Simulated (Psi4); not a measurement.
# C3H5Ga: single-point calculation (part 1 of 2)

System: C3H5Ga.
Method: PBE0/def2-TZVP, UKS, dispersion D4 (Psi4 1.11).

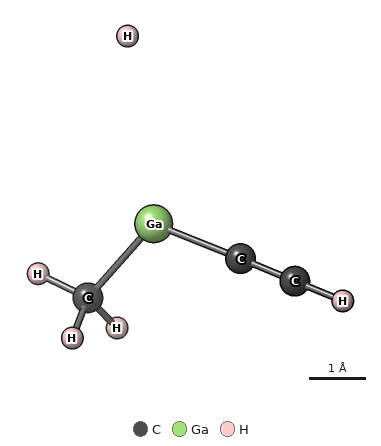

*The structure as given in the input (ball-and-stick view, seen at a tilt). Sticks mark near contacts.*

Bond lengths as drawn: C–C 1.21 Å, C–Ga 1.93 to 1.96 Å and C–H 1.07 to 1.09 Å.

**Input file (input.inp)**
```
memory 1.6 GB

molecule mol {
  0 1
  C      1.230134    -0.589511    -3.352887
  C      0.681434    -0.661111    -2.276987
  Ga    -0.199766    -0.795111    -0.570487
  C     -1.304666    -2.378811    -0.247787
  H      1.715134    -0.523211    -4.300287
  H      0.292600     1.783100     1.655500
  H     -0.719966    -3.283511    -0.432087
  H     -1.703766    -2.412611     0.765813
  H     -2.139566    -2.389811    -0.954187
  units angstrom
  symmetry c1
}

set {
  reference uks
  guess_mix true
}

set reference uhf
set stability_analysis follow
set max_attempts 5
energy("scf/def2-TZVP")
set reference uks
set stability_analysis none
set guess read
set guess_mix false

E, wfn = energy("pbe0-d4/def2-TZVP", return_wfn=True)
print_variables()
```

Machine: 1 thread of Intel Xeon @ 2.50GHz (Skylake/Cascade Lake), 160 GiB of memory available, shared host.

Launch command:
```bash
psi4 input.inp input.out -n 1
```

**Output**
```
Psi4 1.11 release

   => Loading Basis Set <=

    Name: DEF2-TZVP
    Role: ORBITAL
    Keyword: BASIS

         ---------------------------------------------------------
                                   SCF
                              UHF Reference
                        1 Threads,   1525 MiB Core
         ---------------------------------------------------------

  ==> Geometry <==

    Molecular point group: c1
    Full point group: C1

    Geometry (in Angstrom), charge = 0, multiplicity = 1:

       Center              X                  Y                   Z               Mass
    ------------   -----------------  -----------------  -----------------  -----------------
         C            1.312539750180     0.367488264007    -2.323976124986    12.000000000000
         C            0.763839750180     0.295888264007    -1.248076124986    12.000000000000
         GA          -0.117360249820     0.161888264007     0.458423875014    68.925573500000
         C           -1.222260249820    -1.421811735993     0.781123875014    12.000000000000
         H            1.797539750180     0.433788264007    -3.271376124986     1.007825032230
         H            0.375005750180     2.740099264007     2.684410875014     1.007825032230
         H           -0.637560249820    -2.326511735993     0.596823875014     1.007825032230
         H           -1.621360249820    -1.455611735993     1.794723875014     1.007825032230
         H           -2.057160249820    -1.432811735993     0.074723875014     1.007825032230

  Running in c1 symmetry.

  Rotational constants: A =      0.34949  B =      0.09176  C =      0.07367 [cm^-1]
  Rotational constants: A =  10477.56951  B =   2750.89431  C =   2208.45322 [MHz]
  Nuclear repulsion =  208.252124697333613

  Charge       = 0
  Multiplicity = 1
  Electrons    = 54
  Nalpha       = 27
  Nbeta        = 27

  ==> Algorithm <==

  SCF Algorithm Type is DF.
  DIIS enabled.
  MOM disabled.
  Fractional occupation disabled.
  Guess Type is SAD.
  Energy threshold   = 1.00e-06
  Density threshold  = 1.00e-06
  Integral threshold = 1.00e-12

  ==> Primary Basis <==

  Basis Set: DEF2-TZVP
    Blend: DEF2-TZVP
    Number of shells: 69
    Number of basis functions: 171
    Number of Cartesian functions: 193
    Spherical Harmonics?: true
    Max angular momentum: 3

   => Loading Basis Set <=

    Name: (DEF2-TZVP AUX)
    Role: JKFIT
    Keyword: DF_BASIS_SCF

  ==> Integral Setup <==

  DFHelper Memory: AOs need 0.129 GiB; user supplied 1.118 GiB.
  SCF_SUBTYPE=INCORE selected. In-core MEM_DF algorithm will be used.
  Using in-core AOs.

  ==> MemDFJK: Density-Fitted J/K Matrices <==

    J tasked:                   Yes
    K tasked:                   Yes
    wK tasked:                   No
    Memory [MiB]:              1144
    Algorithm:                 Core
    Schwarz Cutoff:           1E-12
    Mask sparsity (%):       5.5402
    Fitting Condition:        1E-10

   => Auxiliary Basis Set <=

  Basis Set: (DEF2-TZVP AUX)
    Blend: DEF2-UNIVERSAL-JKFIT
    Number of shells: 165
    Number of basis functions: 581
    Number of Cartesian functions: 738
    Spherical Harmonics?: true
    Max angular momentum: 5

  Minimum eigenvalue in the overlap matrix is 2.4373632507E-05.
  Reciprocal condition number of the overlap matrix is 3.5012618414E-06.
    Using symmetric orthogonalization.

  ==> Pre-Iterations <==

  SCF Guess: Superposition of Atomic Densities via on-the-fly atomic UHF (no occupation information).

   -------------------------
    Irrep   Nso     Nmo
   -------------------------
     A        171     171
   -------------------------
    Total     171     171
   -------------------------

  ==> Iterations <==

                           Total Energy        Delta E     RMS |[F,P]|

   @DF-UHF iter SAD: -2034.37595775696855   -2.03438e+03   0.00000e+00
  Mixing beta HOMO/LUMO orbitals (27,28)
   @DF-UHF iter   1: -2037.44892837341376   -3.07297e+00   1.78782e-02 DIIS/ADIIS
   @DF-UHF iter   2: -2027.16312062524185    1.02858e+01   4.55572e-02 DIIS/ADIIS
   @DF-UHF iter   3: -2017.01885295470152    1.01443e+01   4.81041e-02 DIIS/ADIIS
   @DF-UHF iter   4: -2037.33459748712198   -2.03157e+01   1.28509e-02 DIIS/ADIIS
   @DF-UHF iter   5: -2034.85300381921502    2.48159e+00   1.18229e-02 DIIS/ADIIS
   @DF-UHF iter   6: -2039.32949818853695   -4.47649e+00   2.95827e-03 DIIS/ADIIS
   @DF-UHF iter   7: -2039.52850040822000   -1.99002e-01   1.43102e-03 DIIS/ADIIS
   @DF-UHF iter   8: -2039.57131142186245   -4.28110e-02   3.86151e-04 DIIS/ADIIS
   @DF-UHF iter   9: -2039.57540522506702   -4.09380e-03   7.88665e-05 DIIS
   @DF-UHF iter  10: -2039.57575028272845   -3.45058e-04   3.34015e-05 DIIS
   @DF-UHF iter  11: -2039.57582639843099   -7.61157e-05   1.55489e-05 DIIS
   @DF-UHF iter  12: -2039.57584400950077   -1.76111e-05   8.58722e-06 DIIS
   @DF-UHF iter  13: -2039.57585324306478   -9.23356e-06   4.81942e-06 DIIS
   @DF-UHF iter  14: -2039.57585810380601   -4.86074e-06   5.74947e-06 DIIS
   @DF-UHF iter  15: -2039.57585588912116    2.21468e-06   4.54144e-06 DIIS
   @DF-UHF iter  16: -2039.57585353029776    2.35882e-06   1.04298e-06 DIIS
   @DF-UHF iter  17: -2039.57585354285811   -1.25603e-08   3.39213e-07 DIIS
  Energy and wave function converged.

    Negative totally symmetric eigenvalue detected: -0.165245
    Wavefunction unstable!
    Lowest UHF->UHF stability eigenvalues:
       A -0.165245

    Rotating orbitals by 0.5 * pi / 2 radians along unstable eigenvector.
    Running SCF again with the rotated orbitals.
   @DF-UHF iter  18: -2039.48889655312064   -2.03949e+03   1.32643e-03 DIIS/ADIIS
   @DF-UHF iter  19: -2039.62193904514015   -1.33042e-01   6.44836e-04 DIIS/ADIIS
   @DF-UHF iter  20: -2039.63955028871737   -1.76112e-02   3.87764e-04 DIIS/ADIIS
   @DF-UHF iter  21: -2039.64280925299681   -3.25896e-03   7.43153e-05 DIIS
   @DF-UHF iter  22: -2039.64312833389681   -3.19081e-04   2.49120e-05 DIIS
   @DF-UHF iter  23: -2039.64316139367997   -3.30598e-05   1.20674e-05 DIIS
   @DF-UHF iter  24: -2039.64316755005711   -6.15638e-06   4.94187e-06 DIIS
   @DF-UHF iter  25: -2039.64316895816728   -1.40811e-06   2.83397e-06 DIIS
   @DF-UHF iter  26: -2039.64316956106472   -6.02897e-07   2.04892e-06 DIIS
   @DF-UHF iter  27: -2039.64317006141209   -5.00347e-07   1.66336e-06 DIIS
   @DF-UHF iter  28: -2039.64317064503643   -5.83624e-07   1.37038e-06 DIIS
   @DF-UHF iter  29: -2039.64317125265779   -6.07621e-07   1.10871e-06 DIIS
   @DF-UHF iter  30: -2039.64317169471860   -4.42061e-07   9.23701e-07 DIIS
    Wavefunction stable under totally symmetric rotations.
    Lowest totally symmetric eigenvalue: 0.020512
    Lowest UHF->UHF stability eigenvalues:
       A 0.020512

    Stability analysis over.

  ==> Post-Iterations <==

   @Spin Contamination Metric:   9.481035547E-01
   @S^2 Expected:                0.000000000E+00
   @S^2 Observed:                9.481035547E-01
   @S   Expected:                0.000000000E+00
   @S   Observed:                0.000000000E+00

    Orbital Energies [Eh]
    ---------------------

    Alpha Occupied:

       1A   -378.818346     2A    -48.170524     3A    -42.500031
       4A    -42.496755     5A    -42.496110     6A    -11.229259
       7A    -11.209040     8A    -11.208225     9A     -6.396590
      10A     -4.493808    11A     -4.488280    12A     -4.485117
      13A     -1.206308    14A     -1.202731    15A     -1.201573
      16A     -1.200309    17A     -1.194714    18A     -1.007720
      19A     -0.923187    20A     -0.727696    21A     -0.591363
      22A     -0.549770    23A     -0.549313    24A     -0.486029
      25A     -0.429042    26A     -0.395811    27A     -0.390857

    Alpha Virtual:

      28A      0.049679    29A      0.060063    30A      0.125609
      31A      0.155018    32A      0.174716    33A      0.189393
      34A      0.190500    35A      0.218044    36A      0.221344
      37A      0.258866    38A      0.276251    39A      0.289536
      40A      0.315967    41A      0.322701    42A      0.331201
      43A      0.363776    44A      0.383646    45A      0.387016
      46A      0.404756    47A      0.415188    48A      0.418886
      49A      0.429315    50A      0.476053    51A      0.488134
      52A      0.503863    53A      0.516385    54A      0.539718
      55A      0.545237    56A      0.590640    57A      0.619294
      58A      0.642387    59A      0.650555    60A      0.684227
      61A      0.779839    62A      0.787877    63A      0.810130
      64A      0.822569    65A      0.824109    66A      0.899763
      67A      0.944164    68A      0.958287    69A      0.994169
      70A      1.014477    71A      1.051774    72A      1.058624
      73A      1.093000    74A      1.103525    75A      1.111956
      76A      1.140519    77A      1.174624    78A      1.184731
      79A      1.197350    80A      1.260063    81A      1.296834
      82A      1.311542    83A      1.339922    84A      1.369495
      85A      1.451929    86A      1.473658    87A      1.480840
      88A      1.528552    89A      1.613629    90A      1.623794
      91A      1.648598    92A      1.717251    93A      1.743366
      94A      1.750695    95A      1.785826    96A      1.798045
      97A      1.834017    98A      1.839233    99A      1.871176
     100A      1.906658   101A      1.940092   102A      1.941668
     103A      1.997360   104A      2.107251   105A      2.211421
     106A      2.241686   107A      2.272514   108A      2.307918
     109A      2.366924   110A      2.424095   111A      2.515543
     112A      2.540466   113A      2.553128   114A      2.582422
     115A      2.584897   116A      2.645866   117A      2.657672
     118A      2.688497   119A      2.719009   120A      2.744927
     121A      2.779334   122A      2.834064   123A      2.840030
     124A      2.861713   125A      2.867736   126A      2.873730
     127A      2.892185   128A      2.907943   129A      2.987513
     130A      3.019820   131A      3.150237   132A      3.170080
     133A      3.227740   134A      3.241653   135A      3.252243
     136A      3.252845   137A      3.351355   138A      3.353503
     139A      3.425634   140A      3.455128   141A      3.473831
     142A      3.478887   143A      3.502599   144A      3.529442
     145A      3.614041   146A      3.630546   147A      3.666129
     148A      3.672933   149A      3.736282   150A      3.845336
     151A      3.885949   152A      3.936875   153A      3.947776
     154A      3.978765   155A      3.994183   156A      4.095304
     157A      4.119268   158A      4.140383   159A      4.597524
     160A      4.616382   161A      4.623625   162A      4.736684
     163A      4.983090   164A      5.019263   165A      5.053959
     166A      5.199967   167A      5.706027   168A      6.393913
     169A     23.275628   170A     23.402447   171A     24.033603

    Beta Occupied:

       1A   -378.820194     2A    -48.171529     3A    -42.499963
       4A    -42.498731     5A    -42.496498     6A    -11.231177
       7A    -11.212667     8A    -11.210322     9A     -6.400853
      10A     -4.495156    11A     -4.492623    12A     -4.487390
      13A     -1.208369    14A     -1.204661    15A     -1.201703
      16A     -1.201634    17A     -1.197197    18A     -1.011619
      19A     -0.934938    20A     -0.731692    21A     -0.614854
      22A     -0.557302    23A     -0.552656    24A     -0.457971
      25A     -0.403620    26A     -0.396876    27A     -0.295582

    Beta Virtual:

      28A      0.035402    29A      0.065422    30A      0.114474
      31A      0.149753    32A      0.173940    33A      0.183561
      34A      0.184262    35A      0.216186    36A      0.217984
      37A      0.255706    38A      0.265913    39A      0.268332
      40A      0.310847    41A      0.315514    42A      0.321981
      43A      0.343420    44A      0.381233    45A      0.384768
      46A      0.397606    47A      0.401063    48A      0.416093
      49A      0.464253    50A      0.479917    51A      0.494504
      52A      0.505557    53A      0.531550    54A      0.538072
      55A      0.543045    56A      0.588334    57A      0.600663
      58A      0.634906    59A      0.645065    60A      0.678427
      61A      0.775007    62A      0.785421    63A      0.803077
      64A      0.818807    65A      0.819813    66A      0.894903
      67A      0.938485    68A      0.949501    69A      0.987737
      70A      1.011775    71A      1.035239    72A      1.045662
      73A      1.077861    74A      1.081959    75A      1.095012
      76A      1.135757    77A      1.164980    78A      1.178774
      79A      1.192118    80A      1.246324    81A      1.287502
      82A      1.300642    83A      1.330839    84A      1.362248
      85A      1.442998    86A      1.461644    87A      1.469862
      88A      1.527919    89A      1.641593    90A      1.738954
      91A      1.741817    92A      1.744962    93A      1.749285
      94A      1.778819    95A      1.797664    96A      1.820801
      97A      1.833134    98A      1.838963    99A      1.868825
     100A      1.905002   101A      1.939688   102A      1.942472
     103A      1.996419   104A      2.099873   105A      2.209401
     106A      2.239809   107A      2.271032   108A      2.304982
     109A      2.365502   110A      2.419602   111A      2.511183
     112A      2.539334   113A      2.578260   114A      2.582841
     115A      2.625290   116A      2.638486   117A      2.667143
     118A      2.686711   119A      2.722656   120A      2.739902
     121A      2.776469   122A      2.832922   123A      2.838830
     124A      2.859983   125A      2.862648   126A      2.870803
     127A      2.890373   128A      2.905307   129A      2.983719
     130A      3.017853   131A      3.148903   132A      3.165767
     133A      3.223874   134A      3.239842   135A      3.251323
     136A      3.251993   137A      3.348884   138A      3.350858
     139A      3.421816   140A      3.452077   141A      3.469976
     142A      3.474964   143A      3.499879   144A      3.525755
     145A      3.610701   146A      3.624681   147A      3.661063
     148A      3.669157   149A      3.732732   150A      3.841261
     151A      3.881475   152A      3.932410   153A      3.944347
     154A      3.977226   155A      3.991940   156A      4.093863
     157A      4.106025   158A      4.136946   159A      4.595822
     160A      4.614346   161A      4.621404   162A      4.734679
     163A      4.980524   164A      5.018305   165A      5.052192
     166A      5.198399   167A      5.704862   168A      6.390268
     169A     23.272588   170A     23.400857   171A     24.032137

    Final Occupation by Irrep:
              A
    DOCC [    27 ]
    SOCC [     0 ]
    NA   [    27 ]
    NB   [    27 ]

  @DF-UHF Final Energy: -2039.64317169471860

   => Energetics <=

    Nuclear Repulsion Energy =            208.2521246973336133
    One-Electron Energy =               -3255.7542844310191867
    Two-Electron Energy =                1007.8589880389669133
    Total Energy =                      -2039.6431716947186032

  UHF NO Occupations:
  HONO-2 :   25  A 1.9987568
  HONO-1 :   26  A 1.9981860
  HONO-0 :   27  A 1.2428577
  LUNO+0 :   28  A 0.7571423
  LUNO+1 :   29  A 0.0018140
  LUNO+2 :   30  A 0.0012432
  LUNO+3 :   31  A 0.0001519

Computation Completed

Properties will be evaluated at   0.000000,   0.000000,   0.000000 [a0]

Properties computed using the SCF density matrix

 Multipole Moments:

 ------------------------------------------------------------------------------------
     Multipole            Electronic (a.u.)      Nuclear  (a.u.)        Total (a.u.)
 ------------------------------------------------------------------------------------

 L = 1.  Multiply by 2.5417464519 to convert [e a0] to [Debye]
 Dipole X            :          1.1161320           -1.2415264           -0.1253944
 Dipole Y            :          2.7346040           -2.9727711           -0.2381672
 Dipole Z            :          1.2006737           -1.2380045           -0.0373307
 Magnitude           :                                                    0.2717369

 ------------------------------------------------------------------------------------

	total time  =         18 seconds =       0.30 minutes

   => Loading Basis Set <=

    Name: DEF2-TZVP
    Role: ORBITAL
    Keyword: BASIS

   => PBE0-D4(BJ,EEQ)ATM: Empirical Dispersion <=

        a1 =       0.400856
        a2 =       5.029288
       alp =      16.000000
        s6 =       1.000000
        s8 =       1.200655
        s9 =       1.000000
        ga =       3.000000
        gc =       2.000000
        wf =       6.000000

         ---------------------------------------------------------
                                   SCF
                              UKS Reference
                        1 Threads,   1525 MiB Core
         ---------------------------------------------------------

  ==> Geometry <==

    Molecular point group: c1
    Full point group: C1

    Geometry (in Angstrom), charge = 0, multiplicity = 1:
```

Time and hardware: the Psi4 run behind this (9 atoms in its input) needed 41 s (wall time) on one thread of Intel Xeon Platinum 8259CL (Skylake/Cascade Lake). The machine was shared with other jobs.
